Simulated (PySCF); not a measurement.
Molecule: C₃H₁₄OSi₃, SMILES CC(C)O[SiH]([SiH3])[SiH3].

Vertical TDDFT excitations, B3LYP/def2-SVPD (IEF-PCM dichloromethane), PySCF 2.14.0, at a PBE0-D3(BJ)/def2-SVP geometry (no frequency check).

> What does its absorption spectrum look like?

The lowest singlet lies at 5.67 eV (219 nm, f = 0.035); the brightest of the first 6 is S3 at 6.28 eV (197 nm), f = 0.155, mainly HOMO → LUMO+1 (50 %) (S2 lies within 0.06 eV, too close to order). No singlet lies below 3.1 eV (beyond 400 nm), so at this level no vertical transition falls in the visible.


| state | E (eV) | λ (nm) | f | main character |
| --- | --- | --- | --- | --- |
| S1 | 5.67 | 219 | 0.035 | HOMO → LUMO (95 %) |
| S2 | 6.23 | 199 | 0.011 | HOMO−1 → LUMO (52 %) |
| S3 | 6.28 | 197 | 0.155 | HOMO → LUMO+1 (50 %) |
| S4 | 6.62 | 187 | 0.040 | HOMO → LUMO+2 (60 %) |
| S5 | 6.68 | 186 | 0.121 | HOMO → LUMO+3 (66 %) |
| S6 | 6.87 | 181 | 0.012 | HOMO−1 → LUMO+1 (70 %) |

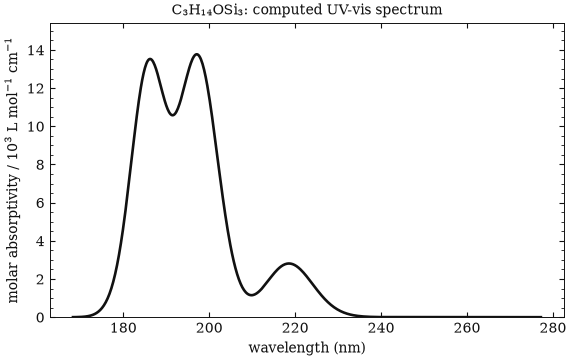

Only the first 6 singlet excitations are included; each is broadened by a Gaussian of 1/e half-width 0.20 eV.

Known limits of this run: one conformer of a flexible molecule; core orbitals are frozen in the response.

Timing: the TDDFT B3LYP/def2-SVPD run behind this (21 atoms in its input) took 2 min of wall time on one thread of Arm Neoverse N1, with a peak memory of 1.2 GiB. The host was shared with other jobs, which can slow a run.
